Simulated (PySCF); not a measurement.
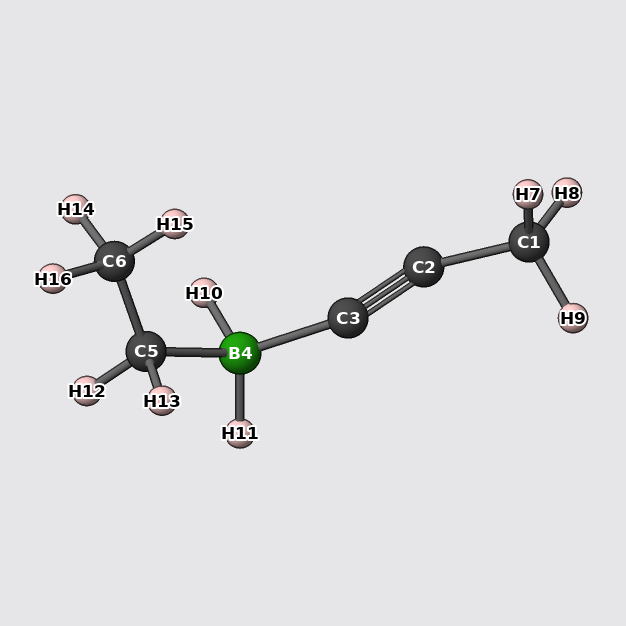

The questions are on isotropic NMR shieldings of the H atoms. State: charge −1, singlet. Geometry: a frame of a GFN2-xTB molecular-dynamics simulation, not a minimum. Method: GIAO PBE0/pcSseg-1 NMR shielding, non-relativistic, gas phase (PySCF 2.14.0).

Which H atom is the most shielded (lowest chemical shift)?

Answer. H14 (31.58 ppm).

Which H atom is the least shielded (highest chemical shift)?

Answer. H9 (26.61 ppm).

How wide is the range of H shifts?

Answer. 4.97 ppm.

List the isotropic NMR shieldings of the H atoms.

| atom | σ (ppm) |
| --- | --- |
| H7 | 28.77 |
| H8 | 31.34 |
| H9 | 26.61 |
| H10 | 29.95 |
| H11 | 30.87 |
| H12 | 31.15 |
| H13 | 29.32 |
| H14 | 31.58 |
| H15 | 30.63 |
| H16 | 28.61 |

Time and hardware: the PBE0/pcSseg-1 NMR shielding run behind this (16 atoms in its input) took 37 s of wall time on one thread (processor not recorded).
